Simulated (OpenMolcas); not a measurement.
**the pair HS2···H, step by step**

Wanted: a single-point energy (UHF/STO-3G), then the energy (CASSCF(2,2)/STO-3G), then the energy (CASPT2(2,2)/STO-3G), then a single-point energy (SC-NEVPT2(2,2)/STO-3G), then the energy (MRCI(2,2)/STO-3G) of the pair HS2···H. 

Program for the calculation: OpenMolcas 26.06.

2 further runs of the same task are left out: 1 for a known fault of the program, 1 that didn't finish.

### Step 1. The system as given

H2S2: 4 atoms, total charge 0, spin state singlet. The S2–H4 distance was set to 3.350 Å, away from the relaxed value.

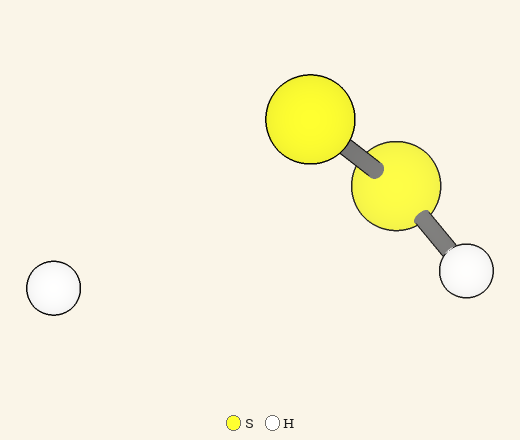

The structure, seen from a chosen angle (sulfur yellow, hydrogen white).

### Step 2. The energy at UHF/STO-3G (run 1)

step1.inp reads:

```
* H2S2 Hartree-Fock
>>> EXPORT MOLCAS_PRINT=2

&gateway
 baslib = $CurrDir
 coord
 4
 angstrom
 S       -1.275679       0.756218      -2.202434
 S       -1.270809       1.985548      -0.567814
 H       -0.141419       1.190188      -2.768224
 H        0.143010      -0.127830       1.612990
 basis = STO-3G
 group = NoSym

&seward

&scf
 uhf
 scramble = 0.25
 prorbitals = 1 1
```

The basis set STO-3G is read from a file made from the Basis Set Exchange's data (not shown).

The run is started by

```bash
$ export MOLCAS_MEM=1860
$ pymolcas step1.inp > step1.log
```

What it wrote:

```text
--- Start Module: gateway ---
[...]
--- Stop Module: gateway /rc=_RC_ALL_IS_WELL_ ---
--- Start Module: seward ---
[...]
      Basis functions           20
--- Stop Module: seward /rc=_RC_ALL_IS_WELL_ ---
--- Start Module: scf ---
[...]
       Convergence after  40 Iterations
[...]
::    Total SCF energy                               -787.3711355765
[...]
      Total spin, S                                     0.6194925831
[...]
      Total electronic charge=   34.000000
      Total            charge=   -0.000000
[...]
      Dipole Moment (debye):
      Origin of the operator (angstrom)=   -1.2343    1.3452   -1.3604
                   X=  6.7239E-01               Y=  3.1624E-01               Z= -2.6287E-01           Total=  7.8817E-01
      Quadrupole Moment (debye*angstrom):
[...]
--- Stop Module: scf /rc=_RC_ALL_IS_WELL_ ---
[...]
```

It took 2.3 s on 1 thread of Arm Neoverse V1, shared host; peak memory 0.37 GiB.

### Step 3. A single-point energy at CASSCF(2,2)/STO-3G (run 2)

step2.inp reads:

```
* H2S2 CASSCF

&GATEWAY
 BasLib
 $CurrDir
 Coord
 4
 angstrom
 S       -1.275679       0.756218      -2.202434
 S       -1.270809       1.985548      -0.567814
 H       -0.141419       1.190188      -2.768224
 H        0.143010      -0.127830       1.612990
 Basis
 STO-3G
 Group
 NoSym

&SEWARD

&RASSCF
 FileOrb
 $CurrDir/step1.UnaOrb
 Spin
 1
 Nactel
 2 0 0
 Inactive
 16
 Ras2
 2
 OrbListing
 Nothing
 OrbAppear
 Compact
```

The basis set STO-3G is read from a file made from the Basis Set Exchange's data (not shown).

The run is started by

```bash
$ export MOLCAS_MEM=1860
$ pymolcas step2.inp > step2.log
```

What it wrote:

```text
--- Start Module: gateway ---
[...]
--- Stop Module: gateway /rc=_RC_ALL_IS_WELL_ ---
--- Start Module: seward ---
[...]
      Basis functions           20
--- Stop Module: seward /rc=_RC_ALL_IS_WELL_ ---
--- Start Module: rasscf ---
[...]
      Number of active orbitals                  2
[...]
      Spin quantum number                      0.0
[...]
      Active orbitals                            2
[...]
      Number of CSFs                             3
[...]
      Number of root(s) required                 1
[...]
      Convergence after 12 iterations
[...]
      printout of CI-coefficients larger than  0.05 for root  1
      energy=    -787.370870
      conf/sym  11     Coeff  Weight
             1  20  -0.73834 0.54515
             3  02   0.67443 0.45485
      Natural orbitals and occupation numbers for root  1
      sym 1:   1.090290   0.909710
      ************************************************************************************************************************
      *                                                    Final results                                                     *
[...]
::    RASSCF root number  1 Total energy:   -787.37087043
[...]
      Total electronic charge=   34.000000
      Total            charge=   -0.000000
[...]
      Dipole Moment (debye):
      Origin of the operator (angstrom)=   -1.2343    1.3452   -1.3604
                   X=  6.7277E-01               Y=  3.2170E-01               Z= -2.5694E-01           Total=  7.8875E-01
      Quadrupole Moment (debye*angstrom):
[...]
--- Stop Module: rasscf /rc=_RC_ALL_IS_WELL_ ---
[...]
```

It took 1.8 s on 1 thread of Arm Neoverse V1, shared host; peak memory 0.37 GiB.

### Step 4. The energy at CASPT2(2,2)/STO-3G (run 3)

step3.input reads:

```
* H2S2 CASPT2
>>> EXPORT MOLCAS_PRINT=2
&GATEWAY
BasLib = $CurrDir
Coord
4
angstrom
S       -1.275679       0.756218      -2.202434
S       -1.270809       1.985548      -0.567814
H       -0.141419       1.190188      -2.768224
H        0.143010      -0.127830       1.612990
Basis = STO-3G
Group = NoSym
&SEWARD
&RASSCF
FileOrb = $CurrDir/step2.RasOrb
Spin = 1
Nactel = 2 0 0
Inactive = 16
Ras2 = 2
OrbListing = Nothing
OrbAppear = Compact
&CASPT2
Imaginary = 0.1
Frozen = 10
```

The basis set STO-3G is read from a file made from the Basis Set Exchange's data (not shown).

The run is started by

```bash
$ export MOLCAS_MEM=1860
$ pymolcas step3.input > step3.log
```

What it wrote:

```text
--- Start Module: gateway ---
[...]
--- Stop Module: gateway /rc=_RC_ALL_IS_WELL_ ---
[...]
      Basis functions           20
[...]
--- Start Module: rasscf ---
[...]
      Number of active orbitals                  2
[...]
      Spin quantum number                      0.0
[...]
      Active orbitals                            2
[...]
      Number of CSFs                             3
[...]
      Number of root(s) required                 1
[...]
      Convergence after  4 iterations
[...]
      printout of CI-coefficients larger than  0.05 for root  1
      energy=    -787.370870
      conf/sym  11     Coeff  Weight
             1  20  -0.73834 0.54515
             3  02   0.67443 0.45485
      Natural orbitals and occupation numbers for root  1
      sym 1:   1.090290   0.909710
      ************************************************************************************************************************
      *                                                    Final results                                                     *
[...]
::    RASSCF root number  1 Total energy:   -787.37087043
[...]
      Total electronic charge=   34.000000
      Total            charge=   -0.000000
[...]
      Dipole Moment (debye):
      Origin of the operator (angstrom)=   -1.2343    1.3452   -1.3604
                   X=  6.7279E-01               Y=  3.2169E-01               Z= -2.5691E-01           Total=  7.8875E-01
      Quadrupole Moment (debye*angstrom):
[...]
--- Stop Module: rasscf /rc=_RC_ALL_IS_WELL_ ---
--- Start Module: caspt2 ---
[...]
      E2 (Variational):          -0.0378925313
      Total energy:            -787.4087629614
[...]
      Reference weight:           0.97687
[...]
::    CASPT2 Root  1     Total energy:   -787.40876296
[...]
--- Stop Module: caspt2 /rc=_RC_ALL_IS_WELL_ ---
[...]
```

Wall time 1.7 s (1 thread of Arm Neoverse V1, shared host); peak memory 0.37 GiB.

### Step 5. The energy at SC-NEVPT2(2,2)/STO-3G (run 4)

step4.inp reads:

```
* H2S2 NEVPT2
>>> EXPORT MOLCAS_PRINT=2
&GATEWAY
BASLIB
$CurrDir
COORD
4
angstrom
S       -1.275679       0.756218      -2.202434
S       -1.270809       1.985548      -0.567814
H       -0.141419       1.190188      -2.768224
H        0.143010      -0.127830       1.612990
BASIS
STO-3G
GROUP
NoSym
&SEWARD
&RASSCF
FILEORB
$CurrDir/step2.RasOrb
SPIN
1
NACTEL
2 0 0
INACTIVE
16
RAS2
2
ORBLISTING
Nothing
ORBAPPEAR
Compact
&CASPT2
SC-NEVPT2
FROZEN
10
```

The basis set STO-3G is read from a file made from the Basis Set Exchange's data (not shown).

The run is started by

```bash
$ export MOLCAS_MEM=1860
$ pymolcas step4.inp > step4.log
```

What it wrote:

```text
--- Start Module: gateway ---
[...]
--- Stop Module: gateway /rc=_RC_ALL_IS_WELL_ ---
[...]
      Basis functions           20
[...]
--- Start Module: rasscf ---
[...]
      Number of active orbitals                  2
[...]
      Spin quantum number                      0.0
[...]
      Active orbitals                            2
[...]
      Number of CSFs                             3
[...]
      Number of root(s) required                 1
[...]
      Convergence after  4 iterations
[...]
      printout of CI-coefficients larger than  0.05 for root  1
      energy=    -787.370870
      conf/sym  11     Coeff  Weight
             1  20  -0.73834 0.54515
             3  02   0.67443 0.45485
      Natural orbitals and occupation numbers for root  1
      sym 1:   1.090290   0.909710
      ************************************************************************************************************************
      *                                                    Final results                                                     *
[...]
::    RASSCF root number  1 Total energy:   -787.37087043
[...]
      Total electronic charge=   34.000000
      Total            charge=   -0.000000
[...]
      Dipole Moment (debye):
      Origin of the operator (angstrom)=   -1.2343    1.3452   -1.3604
                   X=  6.7279E-01               Y=  3.2169E-01               Z= -2.5691E-01           Total=  7.8875E-01
      Quadrupole Moment (debye*angstrom):
[...]
--- Stop Module: rasscf /rc=_RC_ALL_IS_WELL_ ---
--- Start Module: caspt2 ---
[...]
      E2 (Variational):          -0.0373282411
[...]
      E2 (Variational):          -0.0373205094
      Total energy:            -787.4081909395
[...]
      Reference weight:           0.97757
[...]
::    SC-NEVPT2 Root  1     Total energy:   -787.40819094
[...]
--- Stop Module: caspt2 /rc=_RC_ALL_IS_WELL_ ---
[...]
```

Wall time 1.7 s (1 thread of Arm Neoverse V1, shared host); peak memory 0.37 GiB.

### Step 6. The energy at MRCI(2,2)/STO-3G (run 5)

step5.input reads:

```
>>> EXPORT MOLCAS_PRINT=2

&GATEWAY
 BASLIB
 $CurrDir
 COORD
 4
 angstrom
 S       -1.275679       0.756218      -2.202434
 S       -1.270809       1.985548      -0.567814
 H       -0.141419       1.190188      -2.768224
 H        0.143010      -0.127830       1.612990
 BASIS
 STO-3G
 GROUP
 NoSym

&SEWARD

&RASSCF
 FILEORB
 $CurrDir/step2.RasOrb
 SPIN
 1
 NACTEL
 2 0 0
 INACTIVE
 16
 RAS2
 2
 ORBLISTING
 Nothing
 ORBAPPEAR
 Compact

&MOTRA
 LUMORB
 FROZEN
 10

&GUGA
 ELECTRONS
 14
 SPIN
 1
 INACTIVE
 6
 ACTIVE
 2
 CIALL
 1

&MRCI
 SDCI
```

The basis set STO-3G is read from a file made from the Basis Set Exchange's data (not shown).

The run is started by

```bash
$ export MOLCAS_MEM=1860
$ pymolcas step5.input > step5.log
```

What it wrote:

```text
--- Start Module: gateway ---
[...]
--- Stop Module: gateway /rc=_RC_ALL_IS_WELL_ ---
[...]
      Basis functions           20
[...]
      Number of active orbitals                  2
[...]
      Spin quantum number                      0.0
[...]
      Active orbitals                            2
[...]
      Number of CSFs                             3
[...]
      Number of root(s) required                 1
[...]
      Convergence after  4 iterations
[...]
      printout of CI-coefficients larger than  0.05 for root  1
      energy=    -787.370870
      conf/sym  11     Coeff  Weight
             1  20  -0.73834 0.54515
             3  02   0.67443 0.45485
      Natural orbitals and occupation numbers for root  1
      sym 1:   1.090290   0.909710
      ************************************************************************************************************************
      *                                                    Final results                                                     *
[...]
::    RASSCF root number  1 Total energy:   -787.37087043
[...]
      Dipole Moment (debye):
      Origin of the operator (angstrom)=   -1.2343    1.3452   -1.3604
                   X=  6.7279E-01               Y=  3.2169E-01               Z= -2.5691E-01           Total=  7.8875E-01
      Quadrupole Moment (debye*angstrom):
[...]
--- Start Module: guga ---
[...]
--- Stop Module: guga /rc=_RC_ALL_IS_WELL_ ---
[...]
       (But an ACPF correction will be computed)
       USE THE DEFAULT ACPF G-VALUE GFAC=  0.14285714285714285
[...]
                      CI ENERGY:  -787.42412940
[...]
                ACPF CORRECTION:    -0.00272501
[...]
      Total electronic charge=   34.000000
      Total            charge=   -0.000000
[...]
     ACPF CORRECTION:     -0.00272501
[...]
  CI State   1     Total energy:   -787.42412940     QDav:     -0.00320653     QACPF:     -0.00272501
[...]
```

Wall time 1.8 s (1 thread of Arm Neoverse V1, shared host); peak memory 0.37 GiB.

### Step 7. Outcome

| quantity | value |
| --- | --- |
| run 1, UHF/STO-3G: total energy | -787.37114 Eh |
| run 1, UHF/STO-3G: dipole moment | 0.79 D |
| run 1, UHF/STO-3G: HOMO energy | -6.59 eV |
| run 1, UHF/STO-3G: LUMO energy | 5.79 eV |
| run 1, UHF/STO-3G: HOMO–LUMO gap | 12.38 eV |
| run 1, UHF/STO-3G: ⟨S²⟩ | 1.003 |
| run 2, CASSCF(2,2)/STO-3G: total energy | -787.37087 Eh |
| run 2, CASSCF(2,2)/STO-3G: dipole moment (CASSCF density) | 0.79 D |
| run 3, CASPT2(2,2)/STO-3G: total energy | -787.40876 Eh |
| run 3, CASPT2(2,2)/STO-3G: dipole moment (CASSCF density) | 0.79 D |
| run 4, SC-NEVPT2(2,2)/STO-3G: total energy | -787.40819 Eh |
| run 4, SC-NEVPT2(2,2)/STO-3G: dipole moment (CASSCF density) | 0.79 D |
| run 5, MRCI(2,2)/STO-3G: total energy | -787.42413 Eh |
| run 5, MRCI(2,2)/STO-3G: dipole moment (CASSCF density) | 0.79 D |

What this shows: ⟨S²⟩ (run 1, UHF/STO-3G) is 1.00 where a pure singlet has 0.00: the reference is spin-contaminated.
